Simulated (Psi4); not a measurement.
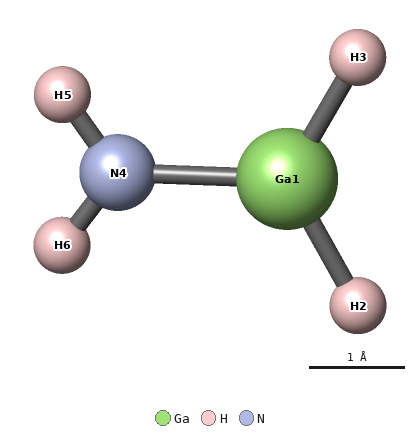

**Figure 1.** The input geometry (ball-and-stick view, seen at a tilt; atoms are numbered from 1 in the order of the input). Sticks mark near contacts.

# Polarizability calculation of GaNH4

GaNH4 (GaH2(NH2)), SMILES [H][Ga]([H])[NH2], computed with B3LYP/aug-pcseg-2, RKS (Psi4 1.11).

The geometry comes from this level: GFN2-xTB.

### Input (run.py)
```python
import psi4

psi4.set_memory('1600 MB')
psi4.set_num_threads(1)
psi4.set_output_file('output.dat', False)

mol = psi4.geometry("""
0 1
Ga     0.424050     0.733460     0.007650
H      1.890040     0.754090     0.501460
H     -0.291350     2.018260    -0.474150
N     -0.478200    -0.825800    -0.001250
H     -1.435720    -0.951110    -0.308080
H     -0.108820    -1.728900     0.274370
units angstrom
symmetry c1
""")

options = {'basis': 'aug-pcseg-2', 'puream': True, 'scf_type': 'df', 'dft_radial_points': 99, 'dft_spherical_points': 590}
psi4.set_options(options)

energy_value = psi4.properties('b3lyp', properties=['dipole_polarizabilities'])
print('E =', round(energy_value, 9))
```

Run as:
```bash
python run.py
```

### What the program printed
```
Psi4 1.11 release

   => Loading Basis Set <=

    Name: AUG-PCSEG-2
    Role: ORBITAL
    Keyword: BASIS

         ---------------------------------------------------------
                                   SCF
                              RKS Reference
                        1 Threads,   1525 MiB Core
         ---------------------------------------------------------

  ==> Geometry <==

    Molecular point group: c1
    Full point group: C1

    Geometry (in Angstrom), charge = 0, multiplicity = 1:

       Center              X                  Y                   Z               Mass
    ------------   -----------------  -----------------  -----------------  -----------------
         GA           0.164319011264     0.284017742345     0.001861970818    68.925573500000
         H            1.630309011264     0.304647742345     0.495671970818     1.007825032230
         H           -0.551080988736     1.568817742345    -0.479938029182     1.007825032230
         N           -0.737930988736    -1.275242257655    -0.007038029182    14.003074004430
         H           -1.695450988736    -1.400552257655    -0.313868029182     1.007825032230
         H           -0.368550988736    -2.178342257655     0.268581970818     1.007825032230

  Running in c1 symmetry.

  Rotational constants: A =      3.34074  B =      0.34560  C =      0.31321 [cm^-1]
  Rotational constants: A = 100152.93031  B =  10360.90765  C =   9389.66401 [MHz]
  Nuclear repulsion =  108.906552615978484

  Charge       = 0
  Multiplicity = 1
  Electrons    = 42
  Nalpha       = 21
  Nbeta        = 21

  ==> Algorithm <==

  SCF Algorithm Type is DF.
  DIIS enabled.
  MOM disabled.
  Fractional occupation disabled.
  Guess Type is SAD.
  Energy threshold   = 1.00e-06
  Density threshold  = 1.00e-06
  Integral threshold = 1.00e-12

  ==> Primary Basis <==

  Basis Set: AUG-PCSEG-2
    Blend: AUG-PCSEG-2
    Number of shells: 69
    Number of basis functions: 197
    Number of Cartesian functions: 224
    Spherical Harmonics?: true
    Max angular momentum: 3

  ==> DFT Potential <==

   => LibXC <=

    Version 7.1.2

   => Composite Functional: B3LYP <=

    B3LYP Hyb-GGA Exchange-Correlation Functional

    Deriv               =              1
    GGA                 =           TRUE
    Meta                =          FALSE

    Exchange Hybrid     =           TRUE
    MP2 Hybrid          =          FALSE

   => Exchange Functionals <=

    0.0800   Slater exchange
    0.7200         Becke 88

   => Exact (HF) Exchange <=

    0.2000               HF

   => Correlation Functionals <=

    0.1900   Vosko, Wilk & Nusair (VWN5_RPA)
    0.8100   Lee, Yang & Parr

   => LibXC Density Thresholds  <==

    XC_HYB_GGA_XC_B3LYP:  1.00E-15

   => Molecular Quadrature <=

    Radial Scheme          =       TREUTLER
    Pruning Scheme         =           NONE
    Nuclear Scheme         =       TREUTLER

    Blocking Scheme        =         OCTREE
    BS radius alpha        =              1
    Pruning alpha          =              1
    Radial Points          =             99
    Spherical Points       =            590
    Total Points           =         339135
    Total Blocks           =           2464
    Max Points             =            256
    Max Functions          =            197
    Weights Tolerance      =       1.00E-15

   => Loading Basis Set <=

    Name: (AUG-PCSEG-2 AUX)
    Role: JKFIT
    Keyword: DF_BASIS_SCF

  ==> Integral Setup <==

  DFHelper Memory: AOs need 0.130 GiB; user supplied 0.130 GiB.
  SCF_SUBTYPE=INCORE selected. In-core MEM_DF algorithm will be used.
  Using in-core AOs.

  ==> MemDFJK: Density-Fitted J/K Matrices <==

    J tasked:                   Yes
    K tasked:                   Yes
    wK tasked:                   No
    Memory [MiB]:               133
    Algorithm:                 Core
    Schwarz Cutoff:           1E-12
    Mask sparsity (%):       0.6751
    Fitting Condition:        1E-10

   => Auxiliary Basis Set <=

  Basis Set: (AUG-PCSEG-2 AUX)
    Blend: DEF2-UNIVERSAL-JKFIT
    Number of shells: 109
    Number of basis functions: 415
    Number of Cartesian functions: 544
    Spherical Harmonics?: true
    Max angular momentum: 5

  Cached 50.0% of DFT collocation blocks in 0.826 [GiB].

  Minimum eigenvalue in the overlap matrix is 3.6448761493E-05.
  Reciprocal condition number of the overlap matrix is 3.3527605030E-06.
    Using symmetric orthogonalization.

  ==> Pre-Iterations <==

  SCF Guess: Superposition of Atomic Densities via on-the-fly atomic UHF (no occupation information).

   -------------------------
    Irrep   Nso     Nmo
   -------------------------
     A        197     197
   -------------------------
    Total     197     197
   -------------------------

  ==> Iterations <==

                           Total Energy        Delta E     RMS |[F,P]|

   @DF-RKS iter SAD: -1978.62274502573564   -1.97862e+03   0.00000e+00
   @DF-RKS iter   1: -1980.50114234673651   -1.87840e+00   1.18511e-02 ADIIS/DIIS
   @DF-RKS iter   2: -1919.91066095544420    6.05905e+01   4.42558e-02 ADIIS/DIIS
   @DF-RKS iter   3: -1981.69197086235909   -6.17813e+01   4.59439e-03 ADIIS/DIIS
   @DF-RKS iter   4: -1981.72418124794672   -3.22104e-02   5.13286e-03 ADIIS/DIIS
   @DF-RKS iter   5: -1982.13487395863535   -4.10693e-01   5.44288e-04 ADIIS/DIIS
   @DF-RKS iter   6: -1982.14334864039233   -8.47468e-03   1.13087e-04 ADIIS/DIIS
   @DF-RKS iter   7: -1982.14361146772512   -2.62827e-04   2.47269e-05 DIIS
   @DF-RKS iter   8: -1982.14362134795169   -9.88023e-06   2.31856e-06 DIIS
   @DF-RKS iter   9: -1982.14362147862289   -1.30671e-07   8.21421e-07 DIIS
  Energy and wave function converged.

  ==> Post-Iterations <==

   Electrons on quadrature grid:
      Ntotal   =   41.9999986576 ; deviation = -1.342e-06

    Orbital Energies [Eh]
    ---------------------

    Doubly Occupied:

       1A   -372.427884     2A    -45.825830     3A    -40.575406
       4A    -40.571434     5A    -40.570950     6A    -14.299368
       7A     -5.472077     8A     -3.762348     9A     -3.752345
      10A     -3.752015    11A     -0.853759    12A     -0.816002
      13A     -0.813302    14A     -0.812565    15A     -0.810117
      16A     -0.789552    17A     -0.476267    18A     -0.470032
      19A     -0.352715    20A     -0.301330    21A     -0.268155

    Virtual:

      22A     -0.040947    23A     -0.018209    24A      0.004475
      25A      0.009366    26A      0.020068    27A      0.026638
      28A      0.031187    29A      0.038708    30A      0.042980
      31A      0.054145    32A      0.057925    33A      0.059858
      34A      0.063087    35A      0.081902    36A      0.088719
      37A      0.090186    38A      0.095529    39A      0.101364
      40A      0.132933    41A      0.137796    42A      0.139422
      43A      0.139708    44A      0.140412    45A      0.150045
      46A      0.155183    47A      0.159848    48A      0.165616
      49A      0.171258    50A      0.174894    51A      0.191242
      52A      0.197320    53A      0.204802    54A      0.209176
      55A      0.210038    56A      0.212241    57A      0.215616
      58A      0.215848    59A      0.232999    60A      0.255652
      61A      0.256410    62A      0.269232    63A      0.279094
      64A      0.301309    65A      0.309707    66A      0.319244
      67A      0.332675    68A      0.334716    69A      0.340895
      70A      0.344331    71A      0.358522    72A      0.362257
      73A      0.368774    74A      0.380997    75A      0.389491
      76A      0.392123    77A      0.400595    78A      0.409864
      79A      0.415167    80A      0.416589    81A      0.427472
      82A      0.430931    83A      0.437711    84A      0.440252
      85A      0.444852    86A      0.456402    87A      0.470297
      88A      0.476134    89A      0.480465    90A      0.481502
      91A      0.507613    92A      0.520523    93A      0.520776
      94A      0.538015    95A      0.550913    96A      0.567294
      97A      0.607388    98A      0.613428    99A      0.658808
     100A      0.662484   101A      0.688885   102A      0.697912
     103A      0.707482   104A      0.721802   105A      0.765350
     106A      0.776825   107A      0.803856   108A      0.814508
     109A      0.830620   110A      0.838067   111A      0.891506
     112A      0.940762   113A      0.966198   114A      0.972403
     115A      1.032593   116A      1.033579   117A      1.095816
     118A      1.106707   119A      1.144510   120A      1.187026
     121A      1.191349   122A      1.195691   123A      1.260327
     124A      1.291543   125A      1.294972   126A      1.322704
     127A      1.385896   128A      1.424250   129A      1.460316
     130A      1.464250   131A      1.475521   132A      1.510560
     133A      1.515075   134A      1.588773   135A      1.672817
     136A      1.722675   137A      1.733977   138A      1.756141
     139A      1.852246   140A      1.911213   141A      1.949209
     142A      1.953201   143A      1.960019   144A      2.077308
     145A      2.105984   146A      2.206945   147A      2.219246
     148A      2.269697   149A      2.411522   150A      3.011547
     151A      3.107133   152A      3.490151   153A      3.571828
     154A      3.588464   155A      3.790435   156A      3.819098
     157A      3.872346   158A      3.897457   159A      3.903643
     160A      3.927793   161A      3.935103   162A      3.980281
     163A      4.029884   164A      4.099421   165A      4.122589
     166A      4.247733   167A      4.263215   168A      4.324682
     169A      4.377009   170A      4.429736   171A      4.527865
     172A      4.533972   173A      4.577986   174A      4.590049
     175A      4.636386   176A      4.651060   177A      4.704481
     178A      4.726164   179A      4.834245   180A      4.836523
     181A      5.038428   182A      5.090279   183A      5.161678
     184A      5.273594   185A      5.278258   186A      5.292560
     187A      5.367988   188A      5.643959   189A      5.698292
     190A      5.706042   191A      5.808407   192A      5.941436
     193A      6.265342   194A      6.396464   195A      6.463600
     196A      6.753930   197A      6.948346

    Final Occupation by Irrep:
              A
    DOCC [    21 ]
    NA   [    21 ]
    NB   [    21 ]

  @DF-RKS Final Energy: -1982.14362147862289

   => Energetics <=

    Nuclear Repulsion Energy =            108.9065526159784838
    One-Electron Energy =               -2979.1535921696631704
    Two-Electron Energy =                 955.3848234017335699
    DFT Exchange-Correlation Energy =     -67.2814053266718162
    Empirical Dispersion Energy =           0.0000000000000000
    VV10 Nonlocal Energy =                  0.0000000000000000
    Total Energy =                      -1982.1436214786228902

Computation Completed

Properties will be evaluated at   0.000000,   0.000000,   0.000000 [a0]

Properties computed using the B3LYP density matrix

 Multipole Moments:

 ------------------------------------------------------------------------------------
     Multipole            Electronic (a.u.)      Nuclear  (a.u.)        Total (a.u.)
 ------------------------------------------------------------------------------------

 L = 1.  Multiply by 2.5417464519 to convert [e a0] to [Debye]
 Dipole X            :          1.7956234           -1.9963096           -0.2006861
 Dipole Y            :          3.0961858           -3.4536159           -0.3574301
 Dipole Z            :          0.0243811           -0.0398680           -0.0154869
 Magnitude           :                                                    0.4102086

 ------------------------------------------------------------------------------------

         ---------------------------------------------------------
                       CPSCF Linear Response Solver
         ---------------------------------------------------------

   ==> Requested Responses <==

    Dipole polarizabilities

   ==> Coupled-Perturbed RKS Solver <==

    Maxiter             =         100
    Convergence         =   1.000E-06
    Number of equations =           3
   -----------------------------------------------------
     Iter   Residual RMS      Max RMS  Remain  Time [s]
   -----------------------------------------------------
    Guess      2.540e+00    2.586e+00       3         7
        1      9.308e-01    1.237e+00       3        13
        2      2.995e-01    4.037e-01       3        20
        3      6.450e-02    7.713e-02       3        27
        4      1.543e-02    2.089e-02       3        34
        5      4.360e-03    6.333e-03       3        40
        6      7.300e-04    9.076e-04       3        47
        7      1.286e-04    1.494e-04       3        54
        8      2.837e-05    3.032e-05       3        60
        9      4.520e-06    5.155e-06       3        67
       10      6.285e-07    6.668e-07       0        74
   -----------------------------------------------------

    Solver has converged.

   ==> Response Properties <==

    => Dipole polarizabilities <=

              X          Y          Z
    ----- ---------- ---------- ----------
      X     43.20901    3.43736    2.18230
      Y      3.43737   47.18659   -1.18834
      Z      2.18230   -1.18834   35.79233

	total time  =         94 seconds =       1.57 minutes
```

### Standard output
```
E = -1982.143621479
```

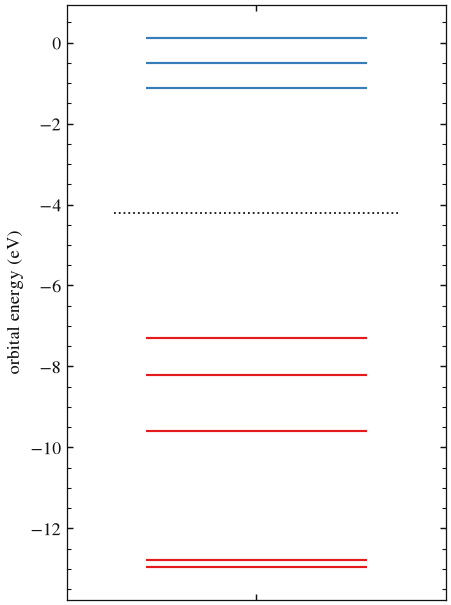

**Figure 2.** Orbital energies near the frontier; the dotted line parts filled from empty levels, and levels within 0.02 eV of each other stand side by side. Highest filled −7.30 eV, lowest empty −1.11 eV, 6.19 eV apart.

### Key numbers

| quantity | value |
| --- | --- |
| outcome | converged |
| total energy | −1982.143621 hartree |
| basis functions | 197 |
| HOMO | −7.30 eV |
| LUMO | −1.11 eV |
| dipole moment | 1.04 D |
| hardware | 1 thread of AMD EPYC (Zen 4), 16 GiB of memory available, shared host |
| wall time | 95 s |
| peak memory | 1.2 GiB |
